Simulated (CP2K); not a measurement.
# Core excitations of formaldoxime at the C K edge

The C K edge of one free molecule of formaldoxime (CH₃NO), computed by linear-response time-dependent DFT in CP2K (PBE with 45 % exact exchange, aug-cc-pVTZ basis) at a relaxed geometry; the core level is corrected by the GW2X method. Each line is drawn as a Gaussian of 0.5 eV full width. The dashed line marks the ionisation threshold.

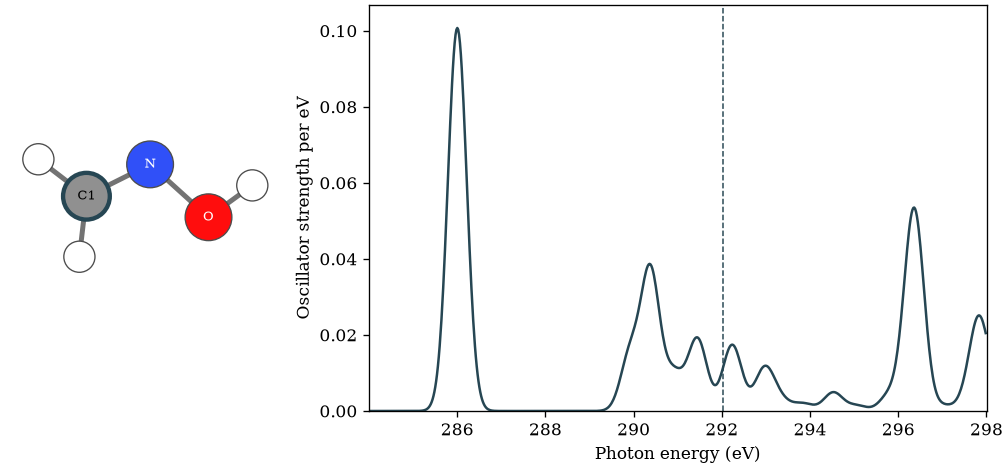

The first maximum lies at 286.0 eV, 6.0 eV below the threshold at 292.0 eV. Against measured spectra such C 1s lines come out up to 2.5 eV too high, by how much varies from molecule to molecule. Vibrations aren't included. Above the threshold the continuum is cut into single lines by the finite basis, so their positions mean little.

The run (CP2K, core-level spectrum, PBEh(45%), all-electron, CH3NO, 6 atoms, basis aug-cc-pVTZ) took 31 s on 2 threads of Arm Neoverse V1, shared host.
